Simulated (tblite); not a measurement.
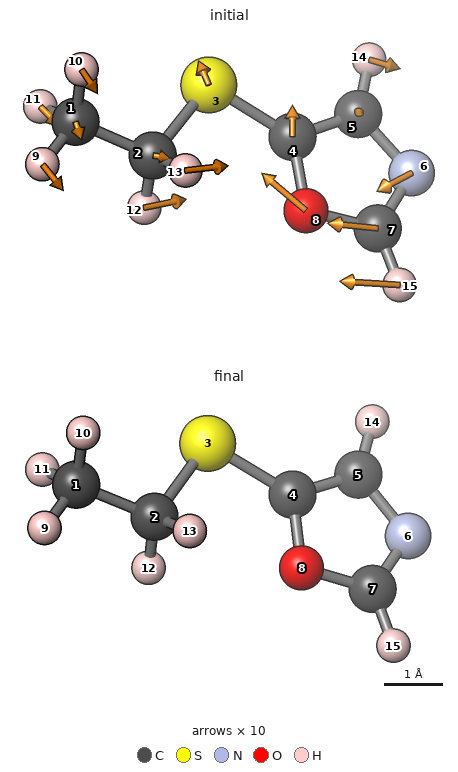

The structure of C₅H₇NOS before (top) and after (bottom) a relaxation, at one scale. The orange arrows give the displacements, magnified 10 times.

A ball-and-stick model, seen from a free direction.

These are results of GFN2-xTB geometry optimisation, gas phase in tblite, not measurements. 

### Summarise the run.

The largest move after the best rigid fit is that of H15, 0.12 Å. Largest moves by element: H 0.12 Å, O 0.10 Å, C 0.10 Å, N 0.08 Å, S 0.05 Å. Near-neighbour distances that change, for instance: N6–C7 1.308 → 1.288 Å, C2–S3 1.820 → 1.838 Å, C2–H13 1.106 → 1.090 Å, C1–H10 1.103 → 1.087 Å. Bond angles that change, for instance: S3–C4–O8 124.2° → 120.5°, S3–C2–H12 110.1° → 107.2°, C1–C2–H13 108.8° → 111.6°. Over 38 geometry steps the energy falls by 0.084 eV.
